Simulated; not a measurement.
Molecular dynamics of CH$_{4}$BClOSi (part 1 of 5)

CH$_{4}$BClOSi, computed with UKS PBE0-D4/6-31G*.

It belongs to a series of runs on one base structure; here: dynamics from the highest image of the converged band.

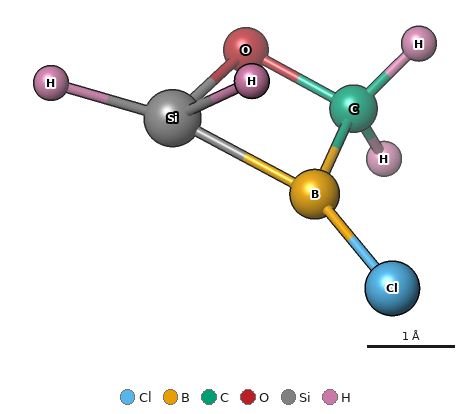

Fig. 1: The structure as given in the input (ball-and-stick view, seen at an oblique angle).

The input
```yaml
crystal:
  periodic: [false, false, false]
  atoms:
    - { symbol: Cl, position_ang: [-2.380097, 1.211361, -0.249205] }
    - { symbol: B, position_ang: [-0.926785, 0.284568, -0.021986] }
    - { symbol: C, position_ang: [0.447531, 0.594244, 0.770109] }
    - { symbol: O, position_ang: [1.270769, -0.576684, 0.482206] }
    - { symbol: Si, position_ang: [0.090289, -1.23571, -0.50913] }
    - { symbol: H, position_ang: [0.988084, 1.494693, 0.459974] }
    - { symbol: H, position_ang: [0.263696, 0.645123, 1.851182] }
    - { symbol: H, position_ang: [0.413211, -2.458652, -1.287271] }
    - { symbol: H, position_ang: [-0.078198, -0.005243, -1.51308] }
magnetization:
  spin_polarized: true
basis:
  gaussian: { orbitals: "6-31G*" }
hamiltonian:
  xc: pbe0
  dispersion: d4
md:
  timestep: 0.5
  n_steps: 200
  ensemble: nve
  temperature: 300.0
  initial_velocities: maxwell_boltzmann
  seed: 6365
```

Machine: 2 threads of Intel Xeon (Granite Rapids), 12 GiB of memory available, shared host.

Launched with:
```bash
dft run input.yaml --threads 2 --pin off --max-ram 3072MiB --backend cpu --events-out ev --progress --plain --runs-dir out
```

Output
```
Engine: dft, x86_64-unknown-linux-gnu
Functional definition: PBE0
  parameter a = 0.25
  parameter kappa = 0.804
  parameter beta = 0.06672455060314922
  exchange = (1 - a)*pbe_x(kappa = kappa, mu = beta*pi^2/3) + a*exact_x
  correlation = pbe_c(beta = beta)
967 factors; integrals over basis functions are off by at most 4.4e-4 eV
mean field evaluation 1: about -24208.8601 eV, gradient 3.0e1 eV
mean field evaluation 2: about -24201.0679 eV, gradient 5.3e1 eV
mean field evaluation 4: about -24212.5835 eV, gradient 3.1e0 eV
mean field evaluation 8: about -24212.6572 eV, gradient 2.5e-2 eV
mean field evaluation 16: about -24212.6572 eV, gradient 3.0e-5 eV
mean field -24212.65716407 eV, -889.7987388512 hartree, gradient 3.0e-5 eV, S^2 0.000000; 0 other end points of the search recorded, 0 dependent functions left out
the calculation of the forces begins
reference -24212.65718725 eV, -889.7987397029 hartree; 27, 27 occupied and 64, 64 virtual orbitals, 967 factors
md step     0: t =     0.00 fs  T =   300.0 K  F+E_penalty+E_count = -24212.84504743 eV  E_kin = 0.271446 eV  conserved = -24212.57360143 eV  (30 SCF iters)
these checks for a lower state are left out or cut short: starts, cluster_reference, orbital_swaps, neighbouring_geometries, increment
967 factors; integrals over basis functions are off by at most 4.5e-4 eV
mean field -24212.65224919 eV, -889.7985582328 hartree, gradient 1.8e-5 eV, S^2 0.000000; 0 other end points of the search recorded, 0 dependent functions left out
the calculation of the forces begins
reference -24212.65227234 eV, -889.7985590832 hartree; 27, 27 occupied and 64, 64 virtual orbitals, 967 factors
md step     1: t =     0.50 fs  T =   294.7 K  F+E_penalty+E_count = -24212.84016387 eV  E_kin = 0.266626 eV  conserved = -24212.57353800 eV  (28 SCF iters, 3 dispersion substeps)
[... from here on the SCF iterations and repeated set-up lines of each step are left out, up to the last step ...]
md step     2: t =     1.00 fs  T =   279.6 K  F+E_penalty+E_count = -24212.82634112 eV  E_kin = 0.252985 eV  conserved = -24212.57335612 eV  (28 SCF iters, 3 dispersion substeps)
md step     3: t =     1.50 fs  T =   257.9 K  F+E_penalty+E_count = -24212.80643554 eV  E_kin = 0.233327 eV  conserved = -24212.57310813 eV  (28 SCF iters, 3 dispersion substeps)
md step     4: t =     2.00 fs  T =   233.7 K  F+E_penalty+E_count = -24212.78431901 eV  E_kin = 0.211444 eV  conserved = -24212.57287454 eV  (28 SCF iters, 3 dispersion substeps)
md step     5: t =     2.50 fs  T =   211.0 K  F+E_penalty+E_count = -24212.76363160 eV  E_kin = 0.190899 eV  conserved = -24212.57273228 eV  (27 SCF iters, 3 dispersion substeps)
md step     6: t =     3.00 fs  T =   192.2 K  F+E_penalty+E_count = -24212.74660733 eV  E_kin = 0.173890 eV  conserved = -24212.57271769 eV  (27 SCF iters, 3 dispersion substeps)
md step     7: t =     3.50 fs  T =   177.6 K  F+E_penalty+E_count = -24212.73351512 eV  E_kin = 0.160705 eV  conserved = -24212.57281040 eV  (28 SCF iters, 3 dispersion substeps)
md step     8: t =     4.00 fs  T =   165.8 K  F+E_penalty+E_count = -24212.72295705 eV  E_kin = 0.150010 eV  conserved = -24212.57294753 eV  (26 SCF iters, 3 dispersion substeps)
md step     9: t =     4.50 fs  T =   154.5 K  F+E_penalty+E_count = -24212.71281419 eV  E_kin = 0.139755 eV  conserved = -24212.57305875 eV  (28 SCF iters, 3 dispersion substeps)
md step    10: t =     5.00 fs  T =   141.7 K  F+E_penalty+E_count = -24212.70132583 eV  E_kin = 0.128228 eV  conserved = -24212.57309830 eV  (28 SCF iters, 3 dispersion substeps)
md step    11: t =     5.50 fs  T =   126.8 K  F+E_penalty+E_count = -24212.68781838 eV  E_kin = 0.114762 eV  conserved = -24212.57305685 eV  (29 SCF iters, 3 dispersion substeps)
md step    12: t =     6.00 fs  T =   110.4 K  F+E_penalty+E_count = -24212.67287585 eV  E_kin = 0.099920 eV  conserved = -24212.57295559 eV  (27 SCF iters, 3 dispersion substeps)
md step    13: t =     6.50 fs  T =    94.2 K  F+E_penalty+E_count = -24212.65802996 eV  E_kin = 0.085198 eV  conserved = -24212.57283245 eV  (27 SCF iters, 3 dispersion substeps)
md step    14: t =     7.00 fs  T =    80.1 K  F+E_penalty+E_count = -24212.64519409 eV  E_kin = 0.072470 eV  conserved = -24212.57272377 eV  (28 SCF iters, 3 dispersion substeps)
md step    15: t =     7.50 fs  T =    70.1 K  F+E_penalty+E_count = -24212.63608365 eV  E_kin = 0.063427 eV  conserved = -24212.57265711 eV  (27 SCF iters, 3 dispersion substeps)
md step    16: t =     8.00 fs  T =    65.3 K  F+E_penalty+E_count = -24212.63176882 eV  E_kin = 0.059122 eV  conserved = -24212.57264702 eV  (28 SCF iters, 3 dispersion substeps)
md step    17: t =     8.50 fs  T =    66.0 K  F+E_penalty+E_count = -24212.63243144 eV  E_kin = 0.059736 eV  conserved = -24212.57269508 eV  (27 SCF iters, 3 dispersion substeps)
md step    18: t =     9.00 fs  T =    71.3 K  F+E_penalty+E_count = -24212.63733596 eV  E_kin = 0.064546 eV  conserved = -24212.57279016 eV  (27 SCF iters, 3 dispersion substeps)
md step    19: t =     9.50 fs  T =    79.7 K  F+E_penalty+E_count = -24212.64500376 eV  E_kin = 0.072093 eV  conserved = -24212.57291081 eV  (26 SCF iters, 3 dispersion substeps)
md step    20: t =    10.00 fs  T =    89.0 K  F+E_penalty+E_count = -24212.65356359 eV  E_kin = 0.080537 eV  conserved = -24212.57302667 eV  (28 SCF iters, 3 dispersion substeps)
md step    21: t =    10.50 fs  T =    97.4 K  F+E_penalty+E_count = -24212.66123876 eV  E_kin = 0.088135 eV  conserved = -24212.57310358 eV  (30 SCF iters, 3 dispersion substeps)
md step    22: t =    11.00 fs  T =   103.6 K  F+E_penalty+E_count = -24212.66688396 eV  E_kin = 0.093771 eV  conserved = -24212.57311282 eV  (28 SCF iters, 3 dispersion substeps)
md step    23: t =    11.50 fs  T =   107.6 K  F+E_penalty+E_count = -24212.67042025 eV  E_kin = 0.097376 eV  conserved = -24212.57304443 eV  (28 SCF iters, 3 dispersion substeps)
md step    24: t =    12.00 fs  T =   110.6 K  F+E_penalty+E_count = -24212.67296668 eV  E_kin = 0.100047 eV  conserved = -24212.57291936 eV  (28 SCF iters, 3 dispersion substeps)
md step    25: t =    12.50 fs  T =   114.6 K  F+E_penalty+E_count = -24212.67650057 eV  E_kin = 0.103713 eV  conserved = -24212.57278731 eV  (28 SCF iters, 3 dispersion substeps)
md step    26: t =    13.00 fs  T =   122.0 K  F+E_penalty+E_count = -24212.68306550 eV  E_kin = 0.110353 eV  conserved = -24212.57271206 eV  (28 SCF iters, 3 dispersion substeps)
md step    27: t =    13.50 fs  T =   133.8 K  F+E_penalty+E_count = -24212.69379567 eV  E_kin = 0.121056 eV  conserved = -24212.57274002 eV  (27 SCF iters, 3 dispersion substeps)
md step    28: t =    14.00 fs  T =   149.6 K  F+E_penalty+E_count = -24212.70822372 eV  E_kin = 0.135351 eV  conserved = -24212.57287242 eV  (28 SCF iters, 3 dispersion substeps)
md step    29: t =    14.50 fs  T =   167.1 K  F+E_penalty+E_count = -24212.72426552 eV  E_kin = 0.151202 eV  conserved = -24212.57306303 eV  (27 SCF iters, 3 dispersion substeps)
md step    30: t =    15.00 fs  T =   183.1 K  F+E_penalty+E_count = -24212.73892534 eV  E_kin = 0.165684 eV  conserved = -24212.57324095 eV  (29 SCF iters, 3 dispersion substeps)
md step    31: t =    15.50 fs  T =   194.6 K  F+E_penalty+E_count = -24212.74938325 eV  E_kin = 0.176039 eV  conserved = -24212.57334448 eV  (28 SCF iters, 3 dispersion substeps)
md step    32: t =    16.00 fs  T =   199.6 K  F+E_penalty+E_count = -24212.75395868 eV  E_kin = 0.180614 eV  conserved = -24212.57334452 eV  (28 SCF iters, 3 dispersion substeps)
md step    33: t =    16.50 fs  T =   198.2 K  F+E_penalty+E_count = -24212.75258065 eV  E_kin = 0.179331 eV  conserved = -24212.57324946 eV  (28 SCF iters, 3 dispersion substeps)
md step    34: t =    17.00 fs  T =   191.8 K  F+E_penalty+E_count = -24212.74667777 eV  E_kin = 0.173583 eV  conserved = -24212.57309447 eV  (28 SCF iters, 3 dispersion substeps)
md step    35: t =    17.50 fs  T =   183.1 K  F+E_penalty+E_count = -24212.73864184 eV  E_kin = 0.165716 eV  conserved = -24212.57292620 eV  (29 SCF iters, 3 dispersion substeps)
md step    36: t =    18.00 fs  T =   175.0 K  F+E_penalty+E_count = -24212.73110741 eV  E_kin = 0.158321 eV  conserved = -24212.57278685 eV  (28 SCF iters, 3 dispersion substeps)
md step    37: t =    18.50 fs  T =   169.7 K  F+E_penalty+E_count = -24212.72627153 eV  E_kin = 0.153564 eV  conserved = -24212.57270762 eV  (29 SCF iters, 3 dispersion substeps)
md step    38: t =    19.00 fs  T =   168.7 K  F+E_penalty+E_count = -24212.72538664 eV  E_kin = 0.152682 eV  conserved = -24212.57270460 eV  (27 SCF iters, 3 dispersion substeps)
md step    39: t =    19.50 fs  T =   172.1 K  F+E_penalty+E_count = -24212.72849736 eV  E_kin = 0.155720 eV  conserved = -24212.57277738 eV  (28 SCF iters, 3 dispersion substeps)
md step    40: t =    20.00 fs  T =   178.5 K  F+E_penalty+E_count = -24212.73444771 eV  E_kin = 0.161539 eV  conserved = -24212.57290891 eV  (28 SCF iters, 3 dispersion substeps)
md step    41: t =    20.50 fs  T =   185.8 K  F+E_penalty+E_count = -24212.74116213 eV  E_kin = 0.168096 eV  conserved = -24212.57306625 eV  (27 SCF iters, 3 dispersion substeps)
md step    42: t =    21.00 fs  T =   191.2 K  F+E_penalty+E_count = -24212.74617807 eV  E_kin = 0.172973 eV  conserved = -24212.57320507 eV  (28 SCF iters, 3 dispersion substeps)
md step    43: t =    21.50 fs  T =   192.4 K  F+E_penalty+E_count = -24212.74735420 eV  E_kin = 0.174076 eV  conserved = -24212.57327863 eV  (30 SCF iters, 3 dispersion substeps)
md step    44: t =    22.00 fs  T =   188.3 K  F+E_penalty+E_count = -24212.74359748 eV  E_kin = 0.170345 eV  conserved = -24212.57325258 eV  (28 SCF iters, 3 dispersion substeps)
md step    45: t =    22.50 fs  T =   179.3 K  F+E_penalty+E_count = -24212.73537045 eV  E_kin = 0.162246 eV  conserved = -24212.57312423 eV  (27 SCF iters, 3 dispersion substeps)
md step    46: t =    23.00 fs  T =   167.7 K  F+E_penalty+E_count = -24212.72471218 eV  E_kin = 0.151781 eV  conserved = -24212.57293078 eV  (28 SCF iters, 3 dispersion substeps)
md step    47: t =    23.50 fs  T =   156.8 K  F+E_penalty+E_count = -24212.71464327 eV  E_kin = 0.141902 eV  conserved = -24212.57274154 eV  (28 SCF iters, 3 dispersion substeps)
md step    48: t =    24.00 fs  T =   149.7 K  F+E_penalty+E_count = -24212.70809333 eV  E_kin = 0.135463 eV  conserved = -24212.57263047 eV  (28 SCF iters, 3 dispersion substeps)
md step    49: t =    24.50 fs  T =   148.3 K  F+E_penalty+E_count = -24212.70678399 eV  E_kin = 0.134146 eV  conserved = -24212.57263825 eV  (28 SCF iters, 3 dispersion substeps)
md step    50: t =    25.00 fs  T =   152.4 K  F+E_penalty+E_count = -24212.71060792 eV  E_kin = 0.137855 eV  conserved = -24212.57275298 eV  (28 SCF iters, 3 dispersion substeps)
md step    51: t =    25.50 fs  T =   160.1 K  F+E_penalty+E_count = -24212.71780262 eV  E_kin = 0.144883 eV  conserved = -24212.57291946 eV  (28 SCF iters, 3 dispersion substeps)
md step    52: t =    26.00 fs  T =   168.8 K  F+E_penalty+E_count = -24212.72578930 eV  E_kin = 0.152720 eV  conserved = -24212.57306928 eV  (27 SCF iters, 3 dispersion substeps)
md step    53: t =    26.50 fs  T =   175.8 K  F+E_penalty+E_count = -24212.73222207 eV  E_kin = 0.159069 eV  conserved = -24212.57315267 eV  (29 SCF iters, 3 dispersion substeps)
md step    54: t =    27.00 fs  T =   179.7 K  F+E_penalty+E_count = -24212.73576979 eV  E_kin = 0.162616 eV  conserved = -24212.57315346 eV  (29 SCF iters, 3 dispersion substeps)
md step    55: t =    27.50 fs  T =   180.5 K  F+E_penalty+E_count = -24212.73638891 eV  E_kin = 0.163303 eV  conserved = -24212.57308542 eV  (28 SCF iters, 3 dispersion substeps)
md step    56: t =    28.00 fs  T =   179.2 K  F+E_penalty+E_count = -24212.73512433 eV  E_kin = 0.162144 eV  conserved = -24212.57298054 eV  (27 SCF iters, 3 dispersion substeps)
md step    57: t =    28.50 fs  T =   177.7 K  F+E_penalty+E_count = -24212.73362519 eV  E_kin = 0.160752 eV  conserved = -24212.57287345 eV  (28 SCF iters, 3 dispersion substeps)
md step    58: t =    29.00 fs  T =   177.7 K  F+E_penalty+E_count = -24212.73359098 eV  E_kin = 0.160797 eV  conserved = -24212.57279407 eV  (28 SCF iters, 3 dispersion substeps)
md step    59: t =    29.50 fs  T =   180.7 K  F+E_penalty+E_count = -24212.73628918 eV  E_kin = 0.163526 eV  conserved = -24212.57276273 eV  (28 SCF iters, 3 dispersion substeps)
md step    60: t =    30.00 fs  T =   187.3 K  F+E_penalty+E_count = -24212.74222734 eV  E_kin = 0.169440 eV  conserved = -24212.57278749 eV  (28 SCF iters, 3 dispersion substeps)
md step    61: t =    30.50 fs  T =   196.9 K  F+E_penalty+E_count = -24212.75102232 eV  E_kin = 0.178159 eV  conserved = -24212.57286357 eV  (28 SCF iters, 3 dispersion substeps)
md step    62: t =    31.00 fs  T =   208.3 K  F+E_penalty+E_count = -24212.76148914 eV  E_kin = 0.188517 eV  conserved = -24212.57297219 eV  (29 SCF iters, 3 dispersion substeps)
md step    63: t =    31.50 fs  T =   219.8 K  F+E_penalty+E_count = -24212.77196089 eV  E_kin = 0.198881 eV  conserved = -24212.57308031 eV  (29 SCF iters, 3 dispersion substeps)
md step    64: t =    32.00 fs  T =   229.5 K  F+E_penalty+E_count = -24212.78081741 eV  E_kin = 0.207670 eV  conserved = -24212.57314728 eV  (28 SCF iters, 3 dispersion substeps)
md step    65: t =    32.50 fs  T =   236.5 K  F+E_penalty+E_count = -24212.78712028 eV  E_kin = 0.213982 eV  conserved = -24212.57313791 eV  (31 SCF iters, 3 dispersion substeps)
md step    66: t =    33.00 fs  T =   241.1 K  F+E_penalty+E_count = -24212.79115229 eV  E_kin = 0.218114 eV  conserved = -24212.57303834 eV  (30 SCF iters, 3 dispersion substeps)
md step    67: t =    33.50 fs  T =   245.0 K  F+E_penalty+E_count = -24212.79459651 eV  E_kin = 0.221724 eV  conserved = -24212.57287261 eV  (29 SCF iters, 3 dispersion substeps)
md step    68: t =    34.00 fs  T =   251.3 K  F+E_penalty+E_count = -24212.80012880 eV  E_kin = 0.227426 eV  conserved = -24212.57270323 eV  (29 SCF iters, 3 dispersion substeps)
md step    69: t =    34.50 fs  T =   262.8 K  F+E_penalty+E_count = -24212.81043240 eV  E_kin = 0.237823 eV  conserved = -24212.57260941 eV  (27 SCF iters, 3 dispersion substeps)
md step    70: t =    35.00 fs  T =   281.1 K  F+E_penalty+E_count = -24212.82698257 eV  E_kin = 0.254335 eV  conserved = -24212.57264756 eV  (28 SCF iters, 3 dispersion substeps)
md step    71: t =    35.50 fs  T =   305.4 K  F+E_penalty+E_count = -24212.84919052 eV  E_kin = 0.276371 eV  conserved = -24212.57281909 eV  (29 SCF iters, 3 dispersion substeps)
md step    72: t =    36.00 fs  T =   333.0 K  F+E_penalty+E_count = -24212.87438988 eV  E_kin = 0.301324 eV  conserved = -24212.57306598 eV  (29 SCF iters, 3 dispersion substeps)
md step    73: t =    36.50 fs  T =   359.7 K  F+E_penalty+E_count = -24212.89871910 eV  E_kin = 0.325419 eV  conserved = -24212.57330058 eV  (29 SCF iters, 3 dispersion substeps)
md step    74: t =    37.00 fs  T =   381.3 K  F+E_penalty+E_count = -24212.91846657 eV  E_kin = 0.345020 eV  conserved = -24212.57344669 eV  (34 SCF iters, 3 dispersion substeps)
md step    75: t =    37.50 fs  T =   395.4 K  F+E_penalty+E_count = -24212.93125965 eV  E_kin = 0.357791 eV  conserved = -24212.57346821 eV  (34 SCF iters, 3 dispersion substeps)
md step    76: t =    38.00 fs  T =   401.5 K  F+E_penalty+E_count = -24212.93665415 eV  E_kin = 0.363280 eV  conserved = -24212.57337388 eV  (34 SCF iters, 3 dispersion substeps)
md step    77: t =    38.50 fs  T =   401.0 K  F+E_penalty+E_count = -24212.93603116 eV  E_kin = 0.362828 eV  conserved = -24212.57320337 eV  (34 SCF iters, 3 dispersion substeps)
md step    78: t =    39.00 fs  T =   396.7 K  F+E_penalty+E_count = -24212.93199052 eV  E_kin = 0.358980 eV  conserved = -24212.57301062 eV  (29 SCF iters, 3 dispersion substeps)
md step    79: t =    39.50 fs  T =   392.0 K  F+E_penalty+E_count = -24212.92751994 eV  E_kin = 0.354675 eV  conserved = -24212.57284536 eV  (29 SCF iters, 3 dispersion substeps)
md step    80: t =    40.00 fs  T =   389.5 K  F+E_penalty+E_count = -24212.92519859 eV  E_kin = 0.352453 eV  conserved = -24212.57274531 eV  (28 SCF iters, 3 dispersion substeps)
md step    81: t =    40.50 fs  T =   391.1 K  F+E_penalty+E_count = -24212.92658956 eV  E_kin = 0.353859 eV  conserved = -24212.57273078 eV  (29 SCF iters, 3 dispersion substeps)
md step    82: t =    41.00 fs  T =   396.9 K  F+E_penalty+E_count = -24212.93190872 eV  E_kin = 0.359106 eV  conserved = -24212.57280317 eV  (29 SCF iters, 3 dispersion substeps)
md step    83: t =    41.50 fs  T =   405.7 K  F+E_penalty+E_count = -24212.94000264 eV  E_kin = 0.367058 eV  conserved = -24212.57294461 eV  (29 SCF iters, 3 dispersion substeps)
md step    84: t =    42.00 fs  T =   415.0 K  F+E_penalty+E_count = -24212.94863870 eV  E_kin = 0.375519 eV  conserved = -24212.57311953 eV  (29 SCF iters, 3 dispersion substeps)
md step    85: t =    42.50 fs  T =   422.0 K  F+E_penalty+E_count = -24212.95507622 eV  E_kin = 0.381796 eV  conserved = -24212.57327978 eV  (30 SCF iters, 3 dispersion substeps)
md step    86: t =    43.00 fs  T =   423.8 K  F+E_penalty+E_count = -24212.95683231 eV  E_kin = 0.383459 eV  conserved = -24212.57337381 eV  (31 SCF iters, 3 dispersion substeps)
md step    87: t =    43.50 fs  T =   419.0 K  F+E_penalty+E_count = -24212.95248245 eV  E_kin = 0.379119 eV  conserved = -24212.57336311 eV  (30 SCF iters, 3 dispersion substeps)
md step    88: t =    44.00 fs  T =   407.8 K  F+E_penalty+E_count = -24212.94224901 eV  E_kin = 0.369010 eV  conserved = -24212.57323888 eV  (30 SCF iters, 3 dispersion substeps)
md step    89: t =    44.50 fs  T =   392.4 K  F+E_penalty+E_count = -24212.92811271 eV  E_kin = 0.355078 eV  conserved = -24212.57303429 eV  (30 SCF iters, 3 dispersion substeps)
md step    90: t =    45.00 fs  T =   376.3 K  F+E_penalty+E_count = -24212.91327919 eV  E_kin = 0.340460 eV  conserved = -24212.57281910 eV  (29 SCF iters, 3 dispersion substeps)
md step    91: t =    45.50 fs  T =   363.0 K  F+E_penalty+E_count = -24212.90109577 eV  E_kin = 0.328422 eV  conserved = -24212.57267332 eV  (29 SCF iters, 3 dispersion substeps)
md step    92: t =    46.00 fs  T =   355.0 K  F+E_penalty+E_count = -24212.89382662 eV  E_kin = 0.321177 eV  conserved = -24212.57264972 eV  (29 SCF iters, 3 dispersion substeps)
md step    93: t =    46.50 fs  T =   352.7 K  F+E_penalty+E_count = -24212.89184894 eV  E_kin = 0.319102 eV  conserved = -24212.57274717 eV  (29 SCF iters, 3 dispersion substeps)
md step    94: t =    47.00 fs  T =   354.5 K  F+E_penalty+E_count = -24212.89366253 eV  E_kin = 0.320749 eV  conserved = -24212.57291389 eV  (30 SCF iters, 3 dispersion substeps)
md step    95: t =    47.50 fs  T =   357.6 K  F+E_penalty+E_count = -24212.89667324 eV  E_kin = 0.323597 eV  conserved = -24212.57307625 eV  (30 SCF iters, 3 dispersion substeps)
md step    96: t =    48.00 fs  T =   359.3 K  F+E_penalty+E_count = -24212.89831909 eV  E_kin = 0.325146 eV  conserved = -24212.57317356 eV  (30 SCF iters, 3 dispersion substeps)
md step    97: t =    48.50 fs  T =   357.9 K  F+E_penalty+E_count = -24212.89700951 eV  E_kin = 0.323828 eV  conserved = -24212.57318182 eV  (30 SCF iters, 3 dispersion substeps)
md step    98: t =    49.00 fs  T =   353.0 K  F+E_penalty+E_count = -24212.89253497 eV  E_kin = 0.319423 eV  conserved = -24212.57311152 eV  (30 SCF iters, 3 dispersion substeps)
md step    99: t =    49.50 fs  T =   345.8 K  F+E_penalty+E_count = -24212.88592767 eV  E_kin = 0.312931 eV  conserved = -24212.57299617 eV  (30 SCF iters, 3 dispersion substeps)
md step   100: t =    50.00 fs  T =   338.3 K  F+E_penalty+E_count = -24212.87895157 eV  E_kin = 0.306075 eV  conserved = -24212.57287655 eV  (30 SCF iters, 3 dispersion substeps)
md step   101: t =    50.50 fs  T =   332.3 K  F+E_penalty+E_count = -24212.87346551 eV  E_kin = 0.300677 eV  conserved = -24212.57278803 eV  (29 SCF iters, 3 dispersion substeps)
md step   102: t =    51.00 fs  T =   329.5 K  F+E_penalty+E_count = -24212.87085425 eV  E_kin = 0.298100 eV  conserved = -24212.57275412 eV  (29 SCF iters, 3 dispersion substeps)
md step   103: t =    51.50 fs  T =   330.3 K  F+E_penalty+E_count = -24212.87164145 eV  E_kin = 0.298856 eV  conserved = -24212.57278502 eV  (29 SCF iters, 3 dispersion substeps)
```

The PBE0-D4/6-31G* dynamics run behind this (9 atoms in its input) took 6.8 min of wall time on 2 threads of Intel Xeon 6975P-C (Granite Rapids). The machine was shared, and the program was a development build.
